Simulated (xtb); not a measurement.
**Run report: C4H12PSi (charge +1), frequency calculation (part 1 of 2)**

System: C4H12PSi, charge +1, SMILES C=CC[Si@@H](C)[P@H3+].
Method: GFN2-xTB (xtb 6.7.1).

The geometry was optimised with GFN2-xTB.

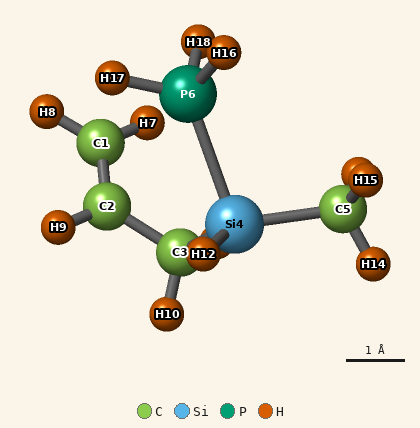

Fig. 1: The structure (ball-and-stick view, seen at a tilt; atoms are numbered from 1 in the order of the input). Bond lengths as drawn: C–C 1.33 to 1.50 Å, C–H 1.08 to 1.09 Å, C–Si 1.89 to 1.91 Å, H–P 1.37 to 1.38 Å, H–Si 1.47 Å and P–Si 2.39 Å.

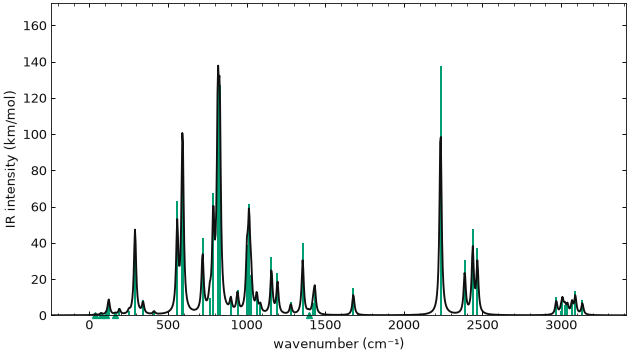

Fig. 2: Harmonic infrared spectrum, unscaled: sticks (degenerate modes added up, dark ones marked on the axis) with a Lorentzian envelope of 16 cm⁻¹ full width, scaled to the tallest stick. 48 modes from 38 to 3135 cm⁻¹, none imaginary. The strongest line is at 2233 cm⁻¹ (138 km/mol).

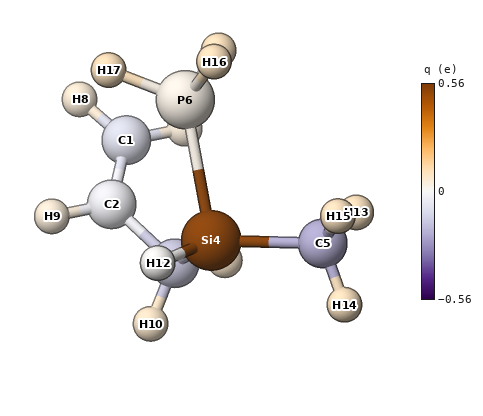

Fig. 3: Mulliken charges, as the colour of each atom (ball-and-stick view, seen at a tilt; atoms are numbered from 1 in the order of the input). By element: C −0.22 to −0.03, Si +0.53, P +0.03 and H +0.01 to +0.10 e.

The input and output of the run follow.

### Input file (mol.coord)
```
$coord
      1.609933274614     -4.314150256214     -0.494427943247  c
      2.878487524814     -2.154420062902     -0.463228564930  c
      2.145727322729      0.109263964526     -1.992149280580  c
      0.264599451970      2.423838316490      0.049113981979  si
     -2.670296397664      3.894838926421     -1.363701960575  c
     -1.495396974200     -0.608283942256      2.902657121948  p
      0.027419926068     -4.612008887978     -1.745275459659  h
      2.202419106468     -5.919945030615      0.604013161214  h
      4.528671965882     -1.940824319036      0.722461194706  h
      3.833309443803      1.025686648663     -2.736984832602  h
      1.005447681868     -0.479706976736     -3.609339103513  h
      1.711619437380      3.922391133318      1.876138993790  h
     -3.840263635942      2.499162799818     -2.323928496281  h
     -2.180895125908      5.333033890829     -2.746981483801  h
     -3.826789888673      4.806310528112      0.071734003691  h
     -3.241844064057      0.447354865483      4.533188411320  h
     -0.026645138357     -1.830445416096      4.662766931685  h
     -2.925541705317     -2.602115079087      2.053962222117  h
$end
```

### File xcontrol
```
$chrg 1
$spin 0
$hess
   sccacc=0.005
$end
```

Command:
```bash
xtb mol.coord --input xcontrol --hess --parallel 1 | tee run.log
```

### Log
```
* xtb version 6.7.1
   ID    Z sym.   atoms
    1    6 c      1-3, 5
    2   14 si     4
    3   15 p      6
    4    1 h      7-18

           -------------------------------------------------
          |                Calculation Setup                |
           -------------------------------------------------

          program call               : xtb mol.coord --input xcontrol --hess --parallel 1
          coordinate file            : mol.coord
          omp threads                :                     1

           -------------------------------------------------
          |                 G F N 2 - x T B                 |
           -------------------------------------------------

      * Hamiltonian:
        H0-scaling (s, p, d)           1.850000    2.230000    2.230000
        zeta-weighting                 0.500000
      * Dispersion:
        s8                             2.700000
        a1                             0.520000
        a2                             5.000000
        s9                             5.000000
      * Repulsion:
        kExp                           1.500000    1.000000
        rExp                           1.000000
      * Coulomb:
        alpha                          2.000000
        third order                    shell-resolved
        anisotropic                    true
        a3                             3.000000
        a5                             4.000000
        cn-shift                       1.200000
        cn-exp                         4.000000
        max-rad                        5.000000

          ...................................................
          :                      SETUP                      :
          :.................................................:
          :  # basis functions                  48          :
          :  # atomic orbitals                  46          :
          :  # shells                           26          :
          :  # electrons                        36          :
          :  max. iterations                   250          :
          :  Hamiltonian                  GFN2-xTB          :
          :  restarted?                      false          :
          :  GBSA solvation                  false          :
          :  PC potential                    false          :
          :  electronic temp.          300.0000000     K    :
          :  accuracy                    1.0000000          :
          :  -> integral cutoff          0.2500000E+02      :
          :  -> integral neglect         0.1000000E-07      :
          :  -> SCF convergence          0.1000000E-05 Eh   :
          :  -> wf. convergence          0.1000000E-03 e    :
          :  Broyden damping             0.4000000          :
          :  net charge                          1          :
          :  unpaired electrons                  0          :
          ...................................................

 iter      E             dE          RMSdq      gap      omega  full diag
   1    -18.6125055 -0.186125E+02  0.511E+00    4.91       0.0  T
   2    -18.7098598 -0.973544E-01  0.300E+00    3.57       1.0  T
   3    -18.7277532 -0.178934E-01  0.212E+00    4.43       1.0  T
   4    -18.7384890 -0.107358E-01  0.101E+00    3.82       1.0  T
   5    -18.7413285 -0.283950E-02  0.636E-01    3.95       1.0  T
   6    -18.7409153  0.413199E-03  0.279E-01    4.07       1.0  T
   7    -18.7417067 -0.791377E-03  0.172E-01    4.00       1.0  T
   8    -18.7418019 -0.952436E-04  0.372E-02    4.05       1.0  T
   9    -18.7418037 -0.174101E-05  0.169E-02    4.04       1.4  T
  10    -18.7418037 -0.242927E-07  0.917E-03    4.04       2.6  T
  11    -18.7418040 -0.339927E-06  0.349E-03    4.04       6.7  T
  12    -18.7418040 -0.583577E-08  0.125E-03    4.04      18.8  T
  13    -18.7418040 -0.192468E-08  0.571E-04    4.04      41.3  T
  14    -18.7418040 -0.385050E-09  0.174E-04    4.04     135.7  T

   *** convergence criteria satisfied after 14 iterations ***

         #    Occupation            Energy/Eh            Energy/eV
      -------------------------------------------------------------
         1        2.0000           -0.9266111             -25.2144
       ...           ...                  ...                  ...
        12        2.0000           -0.6263582             -17.0441
        13        2.0000           -0.6105479             -16.6139
        14        2.0000           -0.5968161             -16.2402
        15        2.0000           -0.5943208             -16.1723
        16        2.0000           -0.5906929             -16.0736
        17        2.0000           -0.5726461             -15.5825
        18        2.0000           -0.5427476             -14.7689 (HOMO)
        19                         -0.3942099             -10.7270 (LUMO)
        20                         -0.3777212             -10.2783
        21                         -0.3668205              -9.9817
        22                         -0.3571240              -9.7178
        23                         -0.3271537              -8.9023
       ...                                ...                  ...
        46                          1.0770685              29.3085
      -------------------------------------------------------------
                  HL-Gap            0.1485377 Eh            4.0419 eV
             Fermi-level           -0.4684787 Eh          -12.7480 eV

 SCC (total)                   0 d,  0 h,  0 min,  0.012 sec
 SCC setup                      ...        0 min,  0.000 sec (  0.753%)
 Dispersion                     ...        0 min,  0.000 sec (  0.720%)
 classical contributions        ...        0 min,  0.000 sec (  0.201%)
 integral evaluation            ...        0 min,  0.002 sec ( 13.857%)
 iterations                     ...        0 min,  0.006 sec ( 51.820%)
 molecular gradient             ...        0 min,  0.004 sec ( 31.894%)
 printout                       ...        0 min,  0.000 sec (  0.691%)

         :::::::::::::::::::::::::::::::::::::::::::::::::::::
         ::                     SUMMARY                     ::
         :::::::::::::::::::::::::::::::::::::::::::::::::::::
         :: total energy             -18.467841254253 Eh    ::
         :: gradient norm              0.000055280579 Eh/a0 ::
         :: HOMO-LUMO gap              4.041916646110 eV    ::
         ::.................................................::
         :: SCC energy               -18.741725300141 Eh    ::
         :: -> isotropic ES            0.101675296055 Eh    ::
         :: -> anisotropic ES         -0.009951004818 Eh    ::
         :: -> anisotropic XC          0.010370023465 Eh    ::
         :: -> dispersion             -0.012125990777 Eh    ::
         :: repulsion energy           0.273884045888 Eh    ::
         :: add. restraining           0.000000000000 Eh    ::
         :: total charge               1.000000000000 e     ::
         :::::::::::::::::::::::::::::::::::::::::::::::::::::

           -------------------------------------------------
          |                Numerical Hessian                |
           -------------------------------------------------
step length          :   0.00500
SCC accuracy         :   0.00500
Hessian scale factor :   1.00000
frozen atoms in %    :   0.00000    0
RMS gradient         :   0.00006
estimated CPU  time      0.02 min

writing file <hessian>.

 projected vibrational frequencies (cm⁻¹)
eigval :       -0.00    -0.00    -0.00     0.00     0.00     0.00
eigval :       37.58    75.37   105.50   121.52   124.62   165.67
eigval :      192.14   252.56   289.72   292.39   341.86   411.72
eigval :      559.34   591.41   594.36   720.45   766.36   788.60
eigval :      817.75   829.78   899.98   942.73  1002.85  1016.09
eigval :     1028.59  1065.03  1088.15  1158.43  1196.80  1281.38
eigval :     1357.08  1394.13  1423.35  1431.07  1434.58  1679.15
eigval :     2233.45  2387.14  2438.03  2467.60  2969.07  2998.79
eigval :     3008.66  3023.90  3040.14  3069.20  3090.32  3135.17
           -------------------------------------------------
          |                Property Printout                |
           -------------------------------------------------

    * Orbital Energies and Occupations

         #    Occupation            Energy/Eh            Energy/eV
      -------------------------------------------------------------
         1        2.0000           -0.9266101             -25.2143
       ...           ...                  ...                  ...
         6        2.0000           -0.6873500             -18.7037
         7        2.0000           -0.6561157             -17.8538
         8        2.0000           -0.6537272             -17.7888
         9        2.0000           -0.6515744             -17.7302
        10        2.0000           -0.6334856             -17.2380
        11        2.0000           -0.6291179             -17.1192
        12        2.0000           -0.6263584             -17.0441
        13        2.0000           -0.6105480             -16.6139
        14        2.0000           -0.5968163             -16.2402
        15        2.0000           -0.5943207             -16.1723
        16        2.0000           -0.5906929             -16.0736
        17        2.0000           -0.5726461             -15.5825
        18        2.0000           -0.5427475             -14.7689 (HOMO)
        19                         -0.3942085             -10.7270 (LUMO)
        20                         -0.3777212             -10.2783
        21                         -0.3668203              -9.9817
        22                         -0.3571238              -9.7178
        23                         -0.3271530              -8.9023
        24                         -0.3062327              -8.3330
        25                         -0.2981015              -8.1118
        26                         -0.2500498              -6.8042
        27                         -0.2175619              -5.9202
        28                         -0.1683351              -4.5806
        29                         -0.1340785              -3.6485
       ...                                ...                  ...
        46                          1.0770680              29.3085
      -------------------------------------------------------------
                  HL-Gap            0.1485391 Eh            4.0420 eV
             Fermi-level           -0.4684780 Eh          -12.7479 eV
```

Time and hardware: the xtb run behind this (18 atoms in its input) took 1.3 s (wall time) on one thread of Intel Xeon at 2.7 GHz. The host was shared with other jobs, which can slow a run.
